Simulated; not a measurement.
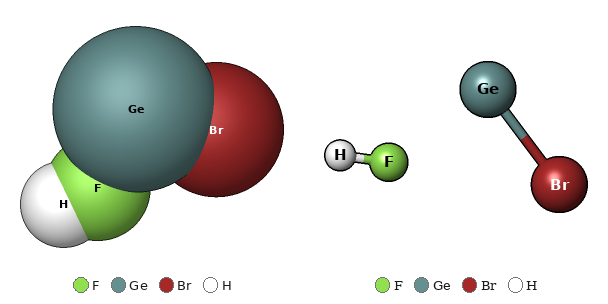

The same structure drawn twice, from different directions.

Charge +1, singlet. The geometry was computed by an optimisation with PBE0-D4/def2-TZVP. No frequency run is at hand to confirm it as a minimum.

Identify the structure.

It has 4 atoms: 1 bromine, 1 fluorine, 1 germanium and 1 hydrogen (BrFGeH⁺). Judged by distances it falls into 2 fragments: HF, GeBr. The point group is Cs. All atoms lie on one plane.

Run time: the PBE0-D4/def2-TZVP run behind this (4 atoms in its input) took 22 s of wall time on 2 threads of Arm Neoverse V1. The host was shared, so the time is rough. The program was a development build.
